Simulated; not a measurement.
# Single-point calculation, with input and output: W

System: W (slab, 5 atoms in the cell).
Method: DFT PBE, scalar-relativistic, plane waves, PAW.

It belongs to a series of runs on one base structure; here: extra bands: 0.

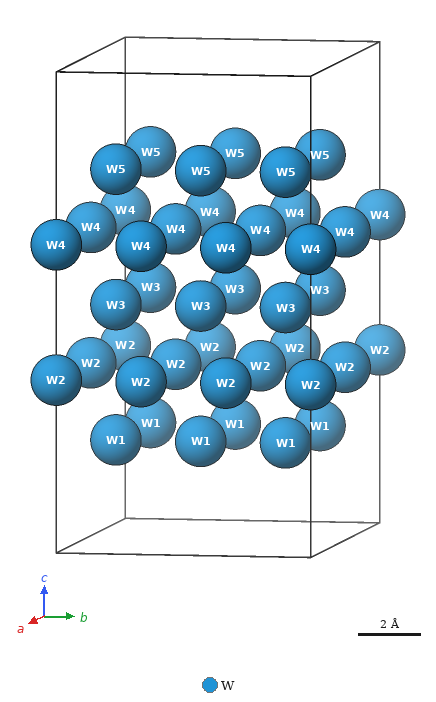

*The structure (spheres-only view of the 2 × 3 repeat of the cell, with the vacuum cut short, seen slightly off an axis; atoms are numbered from 1 in the order of the input).*

## The input
```yaml
crystal:
  lattice:
    - [2.7570339078, 0.0, 0.0]
    - [-0.9190113026, 2.5993564963, 0.0]
    - [0.0, 0.0, 24.004435037]
  atoms:
    - { symbol: W, position: [0.5, 0.5, 0.3124422628] }
    - { symbol: W, position: [0.0, 0.0, 0.4062211314] }
    - { symbol: W, position: [0.5, 0.5, 0.5] }
    - { symbol: W, position: [0.0, 0.0, 0.5937788686] }
    - { symbol: W, position: [0.5, 0.5, 0.6875577372] }
basis:
  ecutwfc: 420
kpoints:
  mp_grid: { grid: [13, 13, 1] }
hamiltonian:
  xc: pbe
scf:
  occupations: { method: gaussian, width: 0.1 }
  n_extra_bands: 0
output:
  forces: true
  stress: true
  eigenvalues: true
efield:
  axis: 3
  dipole_correction: true
  ramp_width: 0.04
```

Run on 2 threads of Arm Neoverse V1, 24 GiB of memory available, shared host.

Run as:
```bash
dft run input.yaml --threads 2 --pin off --max-ram 5120MiB --backend cpu --events-out ev --progress --plain --runs-dir out
```

## Log
```
Error: inconsistent input (scf.n_extra_bands, scf.occupations.method): n_bands = 35 leaves no empty band above the 35 bands per channel that the deck's 70 electrons occupy, and the occupations search for the Fermi level (a smearing at a finite width, or tetrahedra): a level found among occupied bands alone can fill a metal as an insulator; raise scf.n_extra_bands until at least 36 bands are solved (omitted, it auto-derives to 42) (see scf.n_extra_bands in the input reference)
```

## What the run reported

```csv
quantity,value
outcome,refused by the program
```

## What went wrong

The program refused the input: “inconsistent input (scf.n_extra_bands, scf.occupations.method): n_bands = 35 leaves no empty band above the 35 bands per channel that the deck's 70 electrons occupy, and the occupations search for the Fermi level (a smearing at a finite width, or tetrahedra): a level found among occupied bands alone can fill a metal as an insulator …”
